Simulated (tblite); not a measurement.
Si$_{2}$H$_{4}$SO: frequency calculation

- system: Si$_{2}$H$_{4}$SO, SMILES O[SiH]1[SiH2]S1
- method: GFN1-xTB, R-SCC (tblite 0.8.0)

The geometry was optimised with GFN1-xTB.

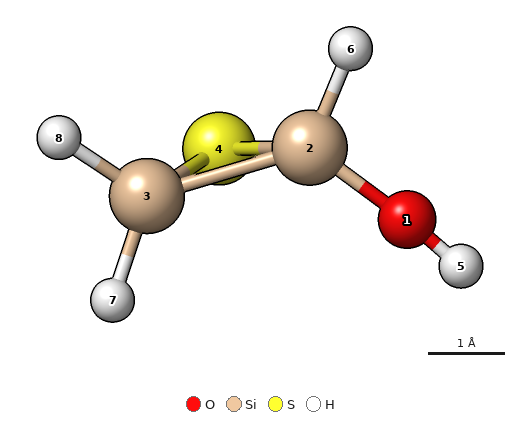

The input geometry (ball-and-stick view, seen on its broad side; atoms are numbered from 1 in the order of the input).

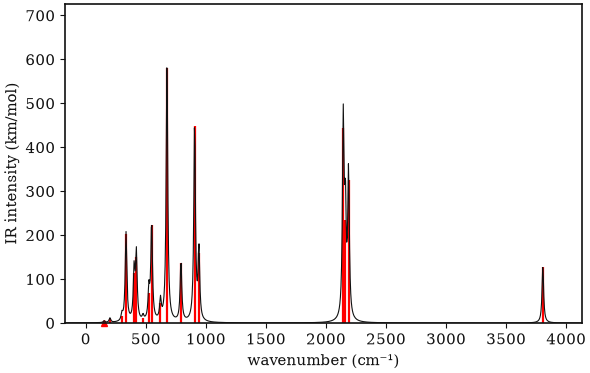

Harmonic infrared spectrum, unscaled: sticks (degenerate modes added up, dark ones marked on the axis) with a Lorentzian envelope of 16 cm⁻¹ full width, scaled to the tallest stick. 18 modes from 152 to 3805 cm⁻¹, none imaginary. The strongest line is at 676 cm⁻¹ (581 km/mol).

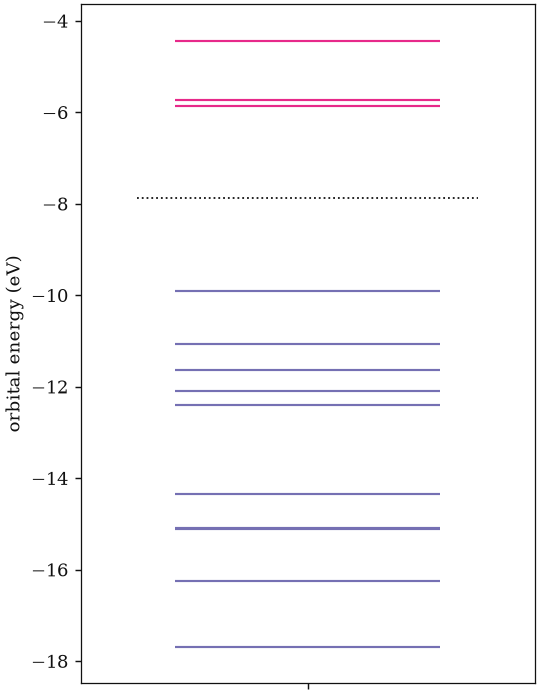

Orbital energies near the frontier; the dotted line parts filled from empty levels, and levels within 0.02 eV of each other stand side by side. Highest filled −9.90 eV, lowest empty −5.86 eV, 4.04 eV apart.

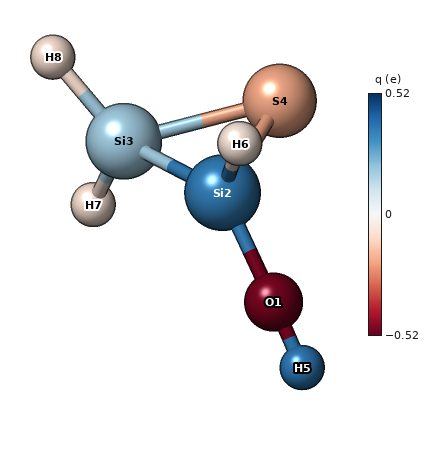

Mulliken charges, as the colour of each atom (ball-and-stick view, seen at a tilt; atoms are numbered from 1 in the order of the input). By element: O −0.50, Si +0.18 to +0.35, S −0.20 and H −0.08 to +0.37 e.

These pictures come from the run below.

Input file (job.py)
```python
import json
import numpy as np
from tblite.interface import Calculator
from tblite.interface import symbols_to_numbers
from ase.data import atomic_masses

symbols = list(map(str, np.loadtxt("geom.xyz", skiprows=2, usecols=0, dtype=str, ndmin=1)))
numbers = np.array(symbols_to_numbers(symbols))
positions = np.loadtxt("geom.xyz", skiprows=2, usecols=(1, 2, 3), ndmin=2) / 0.529177210903

calc = Calculator("GFN1-xTB", numbers, positions, charge=0, uhf=0)
calc.set("verbosity", 0)
calc.set("accuracy", 0.01)
result = calc.singlepoint()
h = 0.005  # bohr
n = positions.size
H, D = np.zeros((n, n)), np.zeros((n, 3))
for a in range(n):
    g, d = [], []
    for sign in (1, -1):
        x = positions.ravel().copy()
        x[a] += sign * h
        calc.update(x.reshape(-1, 3))
        y = calc.singlepoint()
        g.append(y.get('gradient').ravel())
        d.append(y.get('dipole'))
    H[a], D[a] = (g[0] - g[1]) / (2 * h), (d[0] - d[1]) / (2 * h)
mass = np.repeat(atomic_masses[numbers], 3)
H = (H + H.T) / 2 / np.sqrt(np.outer(mass, mass))
# project out translations and rotations
com = positions - atomic_masses[numbers] @ positions / atomic_masses[numbers].sum()
T = [np.tile(v, len(numbers)) for v in np.eye(3)] + [np.cross(com, v).ravel() for v in np.eye(3)]
U, sv, _ = np.linalg.svd((np.array(T) * np.sqrt(mass)).T)
Q = U[:, (sv > 1e-3 * sv.max()).sum():]
w, V = np.linalg.eigh(Q.T @ H @ Q)
freq = np.sign(w) * np.sqrt(np.abs(w)) * 5140.487
inten = (((Q @ V).T / np.sqrt(mass)) @ D) ** 2
inten = inten.sum(axis=1) * 974.88
print(f"E = {result.get('energy'):.8f} Eh, max gradient {np.abs(result.get('gradient')).max():.2e} Eh/bohr")
print("mode   frequency/cm^-1   IR/(km/mol)")
for i, (v, s) in enumerate(zip(freq, inten), 1):
    print(f"{i:4d} {v:14.2f} {s:14.3f}")
zpe = freq[freq > 0].sum() / 2 / 219474.63
print(f"imaginary modes: {(freq < -10).sum()}, zero-point energy {zpe:.6f} Eh = {zpe * 627.5095:.4f} kcal/mol")
out = {k: np.asarray(result.get(k)).tolist() for k in ("energy", "gradient", "charges", "dipole", "orbital-energies", "orbital-occupations")}
out.update(symbols=symbols, positions=(positions * 0.529177210903).tolist(), frequencies=freq.tolist(), intensities=inten.tolist(), zpe=zpe)
json.dump(out, open("results.json", "w"))
```

File geom.xyz
```
8

O     -0.283052     1.913827    -0.664437
Si    -0.323784     0.686195     0.376270
Si     0.669091    -1.328882     0.141741
S     -1.409212    -1.117291    -0.289884
H     -0.230024     2.588694    -1.327751
H     -0.924669     1.262484     1.563328
H      1.500723    -1.720017    -0.991322
H      1.000916    -2.285008     1.192056
```

Launch command:
```bash
python job.py
```

Log
```
E = -14.38554330 Eh, max gradient 1.20e-05 Eh/bohr
mode   frequency/cm^-1   IR/(km/mol)
   1         151.88          3.937
   2         200.84         10.117
   3         300.91         15.575
   4         334.75        201.503
   5         402.34        113.318
   6         420.74        150.338
   7         476.38         11.238
   8         525.23         67.711
   9         548.01        223.916
  10         621.59         45.626
  11         675.60        580.666
  12         792.07        137.479
  13         905.86        448.544
  14         941.46        159.694
  15        2143.38        443.362
  16        2161.14        233.759
  17        2187.44        326.528
  18        3805.11        127.584
imaginary modes: 0, zero-point energy 0.040084 Eh = 25.1529 kcal/mol
```

Summary

| quantity | value |
| --- | --- |
| outcome | converged |
| total energy | −14.385543 hartree |
| basis functions | 39 |
| largest force | 0.001 eV/Å |
| HOMO | −9.90 eV |
| LUMO | −5.86 eV |
| zero-point energy | 0.040084 hartree |
| dipole moment | 3.24 D |
| wavenumbers, lowest and highest | 152 and 3805 cm⁻¹ |
| hardware | 1 thread of Intel Xeon @ 2.50GHz (Skylake/Cascade Lake), 189 GiB of memory available, shared host |
| wall time | 1.2 s |
| peak memory | 0.068 GiB |
